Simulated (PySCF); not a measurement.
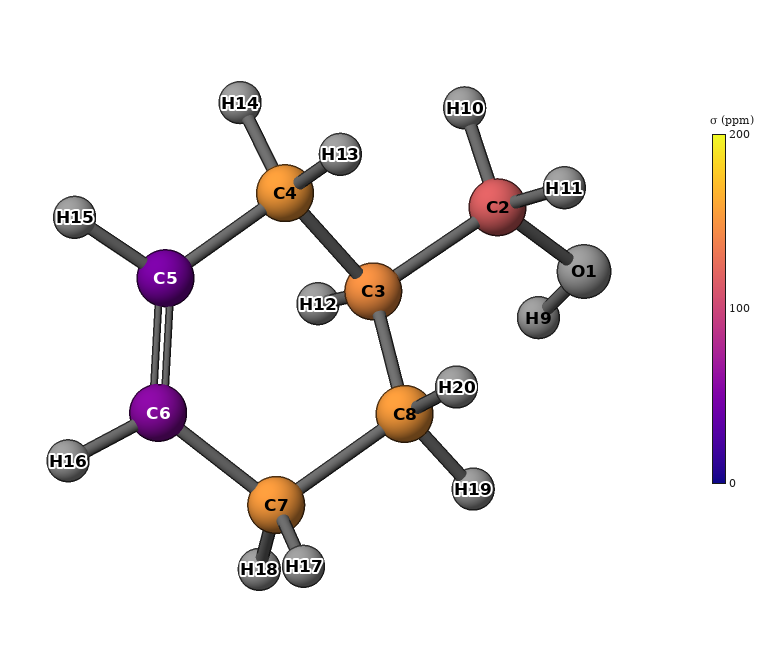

Atoms are coloured by their isotropic NMR shieldings (C only, the others grey). Geometry: a frame of a GFN2-xTB molecular-dynamics simulation, not a minimum. Level of theory: GIAO PBE0/pcSseg-1 NMR shielding, non-relativistic, gas phase (PySCF 2.14.0).

Which C atom is the most shielded (lowest chemical shift)?

C4 (154.9 ppm).

Which C atom is the least shielded (highest chemical shift)?

C5 (49.4 ppm).

How wide is the range of C shifts?

105.5 ppm.

Give the isotropic NMR shieldings of the C atoms atom by atom.

```json
{"atom": "C2", "σ (ppm)": "118.6"}
{"atom": "C3", "σ (ppm)": "148.4"}
{"atom": "C4", "σ (ppm)": "154.9"}
{"atom": "C5", "σ (ppm)": "49.4"}
{"atom": "C6", "σ (ppm)": "57.4"}
{"atom": "C7", "σ (ppm)": "153.6"}
{"atom": "C8", "σ (ppm)": "154.5"}
```

The PBE0/pcSseg-1 NMR shielding run behind this (20 atoms in its input) needed 91 s on one thread (processor not recorded).
